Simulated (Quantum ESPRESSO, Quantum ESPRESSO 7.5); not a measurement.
**AlP, zinc blende or diamond type, strained in the (001) plane: a series in biaxial strain in the plane**

Wanted: a table for AlP, zinc blende or diamond type, strained in the (001) plane against biaxial strain in the plane, and what can be fitted to it.

Method: plane-wave DFT, PBE, GBRV ultrasoft pseudopotentials, in Quantum ESPRESSO 7.5.

The structure was built from a prototype and need not be the compound's stable phase.

## Step 1: The starting structure

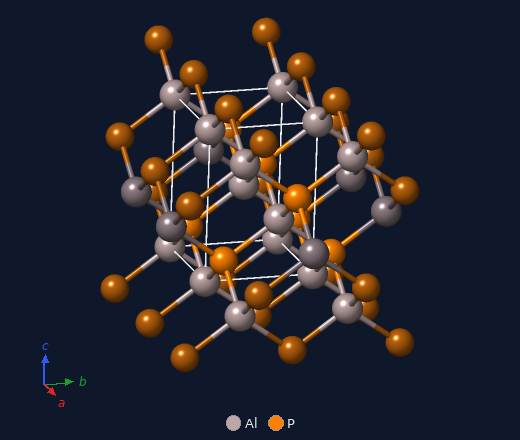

Start, viewed from the side, with the c axis up; aluminium light grey, phosphorus orange. 2×1×1 cells are drawn. Some periodic images of atoms are drawn too.

Set-up: The cubic cell is relaxed first; each member is held at its strain in the plane while the axis along [001] relaxes. pwcond (ikind = 0) gives the complex bands along [001] at three points across. Fixed occupations.

Members -2, -1, 0, 1 and 2 took the same steps and show in the table alone.

## Step 2: Variable-cell relaxation of the reference

The bulk crystal is relaxed in cell and atoms; the members are built on its lattice constants.

The input, ref.vc.in:

```
&control
  prefix = 'ref.vc'
  outdir = './out'
  pseudo_dir = './pseudo'
  nstep = 40
  forc_conv_thr = 0.001
  calculation = 'vc-relax'
/
&system
  ibrav = 0
  nat = 4
  ntyp = 2
  ecutwfc = 50
  ecutrho = 250
  occupations = 'fixed'
/
&electrons
  conv_thr = 1e-10
  mixing_beta = 0.6
  electron_maxstep = 120
/
&ions
/
&cell
  press_conv_thr = 0.2
/
ATOMIC_SPECIES
  Al  26.9815  al_pbe_v1.uspp.F.UPF
  P   30.9738  p_pbe_v1.5.uspp.F.UPF
CELL_PARAMETERS angstrom
  3.89615836433788 0.00000000000000 0.00000000000000
  0.00000000000000 3.89615836433788 0.00000000000000
  0.00000000000000 0.00000000000000 5.51000000000000
ATOMIC_POSITIONS crystal
  Al  0.000000000000 0.000000000000 0.000000000000
  P   0.500000000000 0.000000000000 0.250000000000
  Al  0.500000000000 0.500000000000 0.500000000000
  P   0.000000000000 0.500000000000 0.750000000000
K_POINTS automatic
  6 6 6 0 0 0
```

Launch:

```bash
$ OMP_NUM_THREADS=1 mpirun -n 4 pw.x -nk 4 -in ref.vc.in > ref.vc.out
```

What it wrote:

```text
Program PWSCF v.7.5 starts
[citation notice left out]

     Parallel version (MPI & OpenMP), running on       4 processor cores
     Number of MPI processes:                 4
     Threads/MPI process:                     1

     MPI processes distributed on     1 nodes
[...]
Current dimensions of program PWSCF are:
     Max number of different atomic species (ntypx) = 10
     Max number of k-points (npk) =  40000
     Max angular momentum in pseudopotentials (lmaxx) =  4
     Found identity + ( -0.5000 -0.5000 -0.5000) symmetry
     This is a supercell, fractional translations are disabled
     Message from routine setup:
     using ibrav=0 with symmetry is DISCOURAGED, use correct ibrav instead

     K-points division:     npool     =       4
     Subspace diagonalization in iterative solution of the eigenvalue problem:
     a serial algorithm will be used

     G-vector sticks info
     --------------------
     sticks:   dense  smooth     PW     G-vecs:    dense   smooth      PW
     Sum        1085     869    261                37729    27083    4429

     Using Slab Decomposition

     bravais-lattice index     =            0
     lattice parameter (alat)  =       7.3627  a.u.
     unit-cell volume          =     564.4447 (a.u.)^3
     number of atoms/cell      =            4
     number of atomic types    =            2
     number of electrons       =        16.00
     number of Kohn-Sham states=            8
     kinetic-energy cutoff     =      50.0000  Ry
     charge density cutoff     =     250.0000  Ry
     scf convergence threshold =      1.0E-10
     mixing beta               =       0.6000
     number of iterations used =            8  plain     mixing
     energy convergence thresh.=      1.0E-04
     force convergence thresh. =      1.0E-03
     press convergence thresh. =      2.0E-01
     Exchange-correlation=  SLA  PW   PBX  PBC
                           (   1   4   3   4   0   0   0)
     nstep                     =           40

     celldm(1)=   7.362672  celldm(2)=   0.000000  celldm(3)=   0.000000
     celldm(4)=   0.000000  celldm(5)=   0.000000  celldm(6)=   0.000000

     crystal axes: (cart. coord. in units of alat)
               a(1) = (   1.000000   0.000000   0.000000 )
               a(2) = (   0.000000   1.000000   0.000000 )
               a(3) = (   0.000000   0.000000   1.414214 )

     reciprocal axes: (cart. coord. in units 2 pi/alat)
               b(1) = (  1.000000  0.000000  0.000000 )
               b(2) = (  0.000000  1.000000  0.000000 )
               b(3) = (  0.000000  0.000000  0.707107 )

     PseudoPot. # 1 for Al read from file:
     ./pseudo/al_pbe_v1.uspp.F.UPF
     Pseudo is Ultrasoft + core correction, Zval =  3.0
     Generated by new atomic code, or converted to UPF format
     Using radial grid of  893 points,  3 beta functions with:
                l(1) =   0
                l(2) =   1
                l(3) =   2
     Q(r) pseudized with  8 coefficients,  rinner =    0.900   0.900   0.900
                                                       0.900   0.900

     PseudoPot. # 2 for P  read from file:
     ./pseudo/p_pbe_v1.5.uspp.F.UPF
     Pseudo is Ultrasoft + core correction, Zval =  5.0
     Generated by new atomic code, or converted to UPF format
     Using radial grid of  903 points,  6 beta functions with:
                l(1) =   0
                l(2) =   0
                l(3) =   1
                l(4) =   1
                l(5) =   2
                l(6) =   2
     Q(r) pseudized with  8 coefficients,  rinner =    1.300   1.300   1.300
                                                       1.300   1.300

     atomic species   valence    mass     pseudopotential
     Al                3.00    26.98150     Al( 1.00)
     P                 5.00    30.97380     P ( 1.00)

      8 Sym. Ops. (no inversion) found

   Cartesian axes

     site n.     atom                  positions (alat units)
         1        Al     tau(   1) = (   0.0000000   0.0000000   0.0000000  )
         2        P      tau(   2) = (   0.5000000   0.0000000   0.3535534  )
         3        Al     tau(   3) = (   0.5000000   0.5000000   0.7071068  )
         4        P      tau(   4) = (   0.0000000   0.5000000   1.0606602  )

     number of k points=    40
                       cart. coord. in units 2pi/alat
        k(    1) = (   0.0000000   0.0000000   0.0000000), wk =   0.0092593
        k(    2) = (   0.0000000   0.0000000   0.1178511), wk =   0.0185185
        k(    3) = (   0.0000000   0.0000000   0.2357023), wk =   0.0185185
        k(    4) = (   0.0000000   0.0000000  -0.3535534), wk =   0.0092593
        k(    5) = (   0.0000000   0.1666667   0.0000000), wk =   0.0370370
        k(    6) = (   0.0000000   0.1666667   0.1178511), wk =   0.0740741
        k(    7) = (   0.0000000   0.1666667   0.2357023), wk =   0.0740741
        k(    8) = (   0.0000000   0.1666667  -0.3535534), wk =   0.0370370
        k(    9) = (   0.0000000   0.3333333   0.0000000), wk =   0.0370370
        k(   10) = (   0.0000000   0.3333333   0.1178511), wk =   0.0740741
[...]
k(   40) = (  -0.5000000  -0.5000000  -0.3535534), wk =   0.0092593

     Dense  grid:    37729 G-vectors     FFT dimensions: (  40,  40,  54)

     Smooth grid:    27083 G-vectors     FFT dimensions: (  36,  36,  48)

     Estimated max dynamical RAM per process >      64.22 MB

     Estimated total dynamical RAM >     229.23 MB

     Initial potential from superposition of free atoms

     starting charge      15.9947, renormalised to      16.0000
     Starting wfcs are   16 randomized atomic wfcs

     total cpu time spent up to now is        1.7 secs

     per-process dynamical memory:    35.8 Mb

     Self-consistent Calculation

     iteration #  1     ecut=    50.00 Ry     beta= 0.60
     Davidson diagonalization with overlap
     ethr =  1.00E-02,  avg # of iterations =  2.0

     total cpu time spent up to now is        2.0 secs

     total energy              =     -44.59435067 Ry
     estimated scf accuracy    <       0.18504918 Ry

     iteration #  2     ecut=    50.00 Ry     beta= 0.60
[...]
total energy              =     -44.63409902 Ry
     estimated scf accuracy    <       0.01644540 Ry

     iteration #  3     ecut=    50.00 Ry     beta= 0.60
[...]
total energy              =     -44.63482349 Ry
     estimated scf accuracy    <       0.00235964 Ry

     iteration #  4     ecut=    50.00 Ry     beta= 0.60
[...]
3.893891174  -0.000000000   0.000000000
  -0.000000000   3.893891174   0.000000000
   0.000000000   0.000000000   5.504165653

ATOMIC_POSITIONS (crystal)
Al               0.0000000000        0.0000000000        0.0000000000
P                0.5000000000        0.0000000000        0.2500000023
Al               0.5000000000        0.5000000000        0.5000000000
P                0.0000000000        0.5000000000        0.7499999977

[...]
NEW-OLD atomic charge density approx. for the potential
     New effective cutoffs (rho, wfc):  250.32   50.09

     total cpu time spent up to now is       10.3 secs

     per-process dynamical memory:    75.7 Mb

     Self-consistent Calculation

     iteration #  1     ecut=    50.00 Ry     beta= 0.60
     Davidson diagonalization with overlap
     ethr =  1.00E-06,  avg # of iterations =  2.0

     Threshold (ethr) on eigenvalues was too large:
     Diagonalizing with lowered threshold

     Davidson diagonalization with overlap
     ethr =  1.42E-09,  avg # of iterations =  4.6

     total cpu time spent up to now is       11.0 secs

     total energy              =     -44.63534910 Ry
     estimated scf accuracy    <       0.00000011 Ry

[...]
iteration #  6     ecut=    50.00 Ry     beta= 0.60
[...]
End of self-consistent calculation

[...]
highest occupied level (ev):     4.7787

!    total energy              =     -44.63534911 Ry
     estimated scf accuracy    <          6.0E-14 Ry

     The total energy is the sum of the following terms:
     one-electron contribution =       6.61863427 Ry
     hartree contribution      =       3.77975137 Ry
     xc contribution           =     -20.44478818 Ry
     ewald contribution        =     -34.58894657 Ry

     convergence has been achieved in   6 iterations

     Forces acting on atoms (cartesian axes, Ry/au):

     atom    1 type  1   force =     0.00000000    0.00000000    0.00000000
     atom    2 type  2   force =     0.00000000    0.00000000   -0.00000002
     atom    3 type  1   force =     0.00000000    0.00000000    0.00000000
     atom    4 type  2   force =     0.00000000    0.00000000    0.00000002

     Total force =     0.000000     Total SCF correction =     0.000000
     SCF correction compared to forces is large: reduce conv_thr to get better values

     Computing stress (Cartesian axis) and pressure

          total   stress  (Ry/bohr**3)                   (kbar)     P=       -0.05
   0.00000109  -0.00000000   0.00000000            0.16       -0.00        0.00
  -0.00000000   0.00000109   0.00000000           -0.00        0.16        0.00
   0.00000000   0.00000000  -0.00000316            0.00        0.00       -0.46

     Energy error            =      3.4E-06 Ry
     Gradient error          =      1.6E-08 Ry/Bohr
     Cell gradient error     =      4.6E-01 kbar

     number of scf cycles    =   3
     number of bfgs steps    =   2

     enthalpy           old  =     -44.6353457472 Ry
     enthalpy           new  =     -44.6353491123 Ry

     CASE: enthalpy          _new < enthalpy          _old

     new trust radius        =       0.0007476714 bohr
     new conv_thr            =            1.0E-12 Ry

     new unit-cell volume =    563.09770 a.u.^3 (    83.44247 Ang^3 )
     density =      2.30667 g/cm^3

CELL_PARAMETERS (angstrom)
   3.893875283  -0.000000000   0.000000000
  -0.000000000   3.893875283   0.000000000
   0.000000000   0.000000000   5.503298602

ATOMIC_POSITIONS (crystal)
Al               0.0000000000        0.0000000000        0.0000000000
P                0.5000000000        0.0000000000        0.2500000004
Al               0.5000000000        0.5000000000        0.5000000000
P                0.0000000000        0.5000000000        0.7499999996

[...]
NEW-OLD atomic charge density approx. for the potential
     New effective cutoffs (rho, wfc):  250.40   50.10

     total cpu time spent up to now is       13.6 secs

     per-process dynamical memory:    75.7 Mb

[...]
!    total energy              =     -44.63534932 Ry
[...]
Total force =     0.000000     Total SCF correction =     0.000000
[...]
number of bfgs steps    =   3
[...]
new trust radius        =       0.0008225000 bohr
[...]
!    total energy              =     -44.63534955 Ry
[...]
Total force =     0.000000     Total SCF correction =     0.000000
[...]
number of bfgs steps    =   4
[...]
new trust radius        =       0.0012339167 bohr
[...]
!    total energy              =     -44.63534981 Ry
[...]
Total force =     0.000000     Total SCF correction =     0.000000
[...]
Self-consistent Calculation

     iteration #  1     ecut=    50.00 Ry     beta= 0.60
     Davidson diagonalization with overlap
     ethr =  1.00E-06,  avg # of iterations =  9.5

     total cpu time spent up to now is       23.1 secs

     total energy              =     -44.60152907 Ry
     estimated scf accuracy    <       0.18703063 Ry

[...]
iteration # 14     ecut=    50.00 Ry     beta= 0.60
[...]
End of self-consistent calculation

          k = 0.0000 0.0000 0.0000 (  3371 PWs)   bands (ev):

    -6.6081  -4.3411  -0.4587   2.7041   2.7041   4.7777   4.7777   4.7833

          k = 0.0000 0.0000 0.1180 (  3379 PWs)   bands (ev):

    -6.5077  -4.6033  -0.0883   2.7985   2.7985   4.1956   4.5502   4.5502

          k = 0.0000 0.0000 0.2361 (  3368 PWs)   bands (ev):

    -6.2130  -5.1665   0.7947   3.0750   3.0750   3.0775   4.0447   4.0447

          k = 0.0000 0.0000-0.3541 (  3400 PWs)   bands (ev):

    -5.7475  -5.7475   1.8987   1.8987   3.5094   3.5094   3.5094   3.5094

          k =-0.0000 0.1667 0.0000 (  3383 PWs)   bands (ev):

    -6.4096  -4.3340  -0.3201   1.8746   2.8696   3.5184   4.3111   4.7224

          k =-0.0000 0.1667 0.1180 (  3370 PWs)   bands (ev):

    -6.3131  -4.5556  -0.0806   2.0797   2.9186   2.9588   4.5365   4.5422

[...]
highest occupied level (ev):     4.7833

!    total energy              =     -44.63534960 Ry
     estimated scf accuracy    <          7.8E-13 Ry

     The total energy is the sum of the following terms:
     one-electron contribution =       6.62247210 Ry
     hartree contribution      =       3.77910118 Ry
     xc contribution           =     -20.44528275 Ry
     ewald contribution        =     -34.59164014 Ry

     convergence has been achieved in  14 iterations

     Forces acting on atoms (cartesian axes, Ry/au):

     atom    1 type  1   force =     0.00000000    0.00000000    0.00000000
     atom    2 type  2   force =     0.00000000    0.00000000   -0.00000011
     atom    3 type  1   force =     0.00000000    0.00000000    0.00000000
     atom    4 type  2   force =     0.00000000    0.00000000    0.00000011

     Total force =     0.000000     Total SCF correction =     0.000000
     SCF correction compared to forces is large: reduce conv_thr to get better values

     Computing stress (Cartesian axis) and pressure

          total   stress  (Ry/bohr**3)                   (kbar)     P=        0.14
   0.00000126  -0.00000000   0.00000000            0.19       -0.00        0.00
  -0.00000000   0.00000126   0.00000000           -0.00        0.19        0.00
   0.00000000   0.00000000   0.00000040            0.00        0.00        0.06

[...]
=------------------------------------------------------------------------------=
   JOB DONE.
=------------------------------------------------------------------------------=
```

Wall time 30 s (4 MPI ranks of Intel Xeon Platinum 8488C (Sapphire Rapids), shared host); peak memory 0.43 GiB; 2 min of CPU time.

Relaxation path:

```
step  energy less that of the first step (eV)  largest force (eV/Å)  volume (Å³)
   1                                   0.0000                0.0000        83.64
   2                                  -0.0001                0.0000        83.56
   3                                  -0.0001                0.0000        83.46
   4                                  -0.0001                0.0000        83.44
   5                                  -0.0001                0.0000        83.44
   6                                  -0.0001                0.0000        83.44
   7                                  -0.0001                0.0000        83.44
```

```
     cell as run  before  after  change
           a (Å)   3.896  3.895  -0.0 %
           b (Å)   3.896  3.895  -0.0 %
           c (Å)   5.510  5.501  -0.2 %
volume (Å³/atom)   20.91  20.86  -0.2 %
```

Final coordinates:

```xyz
4
Lattice="3.8946 0.0000 0.0000 0.0000 3.8946 0.0000 0.0000 0.0000 5.5009" Properties=species:S:1:pos:R:3 pbc="T T T"
Al    0.0000    0.0000    0.0000
P     1.9473    0.0000    1.3752
Al    1.9473    1.9473    2.7505
P     0.0000    1.9473    4.1257
```

 The last row is no step: it is a fresh SCF in the final cell with a new plane-wave basis, +0 meV from the row before.

Numbers from this step:

| Item | Value |
| --- | --- |
| free energy | -607.2949 eV |
| valence top, on the run's zero | 4.783 eV |

(Part 1 of 6 ends here.)

[Logs are printed without paths, hosts, clocks, repeated set-up lines and the standing remarks that a program may print on its own settings, such as how far it seeks lower states.]

[Hosts, paths, dates, database ids (printed as entryN), source tags and the programs' standing remarks are cut or masked in the printed files.]

[Maps of the electrostatic potential energy from the unnamed code leave out the sawtooth potential of an applied field or a dipole correction, so their vacuum need not be flat; planar profiles and work functions include it.]
